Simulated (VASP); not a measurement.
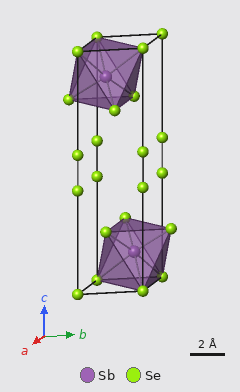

This is the input geometry for a relaxation of crystalline Sb₂Se₅ (a generated structure, set up in P-3m1). A polyhedral model of the cell of the calculation, seen slightly off an axis.

The run lets cell and atoms move.

Computed with VASP 6.6.1, Kohn-Sham DFT of a periodic cell, PBE, VASP PAW PBE potentials, recommended.

Input
```
SYSTEM = Sb2Se5
PREC = Accurate
ENCUT = 520
EDIFF = 1E-6
ISMEAR = 0
SIGMA = 0.1
LREAL = .FALSE.
LASPH = .TRUE.
NELM = 120
ALGO = Normal
ISIF = 3
LWAVE = .FALSE.
LCHARG = .FALSE.
GGA = PE
IBRION = 2
NSW = 90
EDIFFG = -0.01
KPAR = 4
```

Command:
```bash
cat potpaw_PBE.64/Sb/POTCAR potpaw_PBE.64/Se/POTCAR > POTCAR
mpirun -np 4 vasp_std > vasp.out
```

The structure:
```
Sb Se
1.0
     4.02785    0.00000    0.00000
    -2.01392    3.48822    0.00000
     0.00000    0.00000   14.97500
Sb Se
2 5
Cartesian
  2.0139 1.1627 13.0650
  0.0000 2.3255 1.9100
  0.0000 0.0000 6.3890
  0.0000 0.0000 8.5860
  0.0000 2.3255 11.4970
  2.0139 1.1627 3.4780
  0.0000 0.0000 0.0000
```

Q: Where does the relaxation end?

A: The largest moves relative to the cell, 0.12 Å, are those of Se atoms. By element the largest moves are Se 0.12 Å, Sb 0.07 Å. Cell: a = b 4.028 → 3.974 Å (−1.3 %), c 14.975 → 15.744 Å (+5.1 %). Volume +2.4 %. Among the contacts that change: Sb–Se 3.009 → 3.000 Å, Sb–Se 2.805 → 2.798 Å, Se–Se 2.197 → 2.191 Å. The space group stays P-3m1 (No. 164). After 29 geometry steps the energy has fallen by 31.6 meV per cell of the calculation. Largest force component: 0.11 eV/Å at the start, 0.0099 eV/Å at the end. Pressure: −0.17 GPa at the start and 0.02 GPa at the end.

Step by step:

```tsv
step	E − E(0), meV/atom	largest force component, eV/Å	pressure, GPa	volume, Å³/atom
0	0.00	0.1074	-0.17	30.057
1	-1.59	0.1851	-0.15	29.919
2	-2.37	0.3389	-0.10	29.741
3	-2.79	0.1219	0.35	29.588
4	-2.87	0.0620	0.22	29.630
5	-3.10	0.0623	0.12	29.722
6	-3.25	0.0861	-0.04	29.872
7	-3.33	0.0521	-0.01	29.870
8	-3.35	0.0637	0.02	29.869
9	-3.42	0.0713	0.08	29.878
10	-3.47	0.0809	0.16	29.889
11	-3.50	0.0778	0.15	29.905
12	-3.61	0.0680	0.11	29.955
13	-3.79	0.0482	0.05	30.055
14	-4.03	0.0540	-0.09	30.255
15	-4.01	0.1893	-0.34	30.657
16	-4.10	0.1184	-0.22	30.447
17	-4.15	0.0989	-0.19	30.473
18	-4.25	0.0398	-0.13	30.554
19	-4.24	0.0858	0.01	30.715
20	-4.28	0.0488	-0.06	30.631
21	-4.32	0.0407	-0.04	30.631
22	-4.39	0.0305	0.02	30.631
23	-4.33	0.1061	0.15	30.630
24	-4.40	0.0503	0.05	30.631
25	-4.43	0.0414	0.05	30.652
26	-4.50	0.0150	0.03	30.715
27	-4.48	0.0411	0.00	30.840
28	-4.51	0.0108	0.01	30.771
29	-4.51	0.0099	0.02	30.767
```

The end point in the same view:

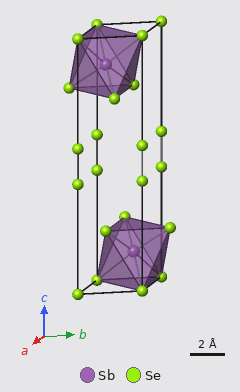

Limits of the set-up: without a dispersion correction the spacing of layers or molecules that only dispersion holds together is unreliable.

Run time: the PBE cell relaxation behind this (7 atoms in its input) needed 9.8 min of wall time on 4 MPI ranks of Intel Xeon Platinum 8259CL (Skylake/Cascade Lake). The host was shared with other jobs, which can slow a run.
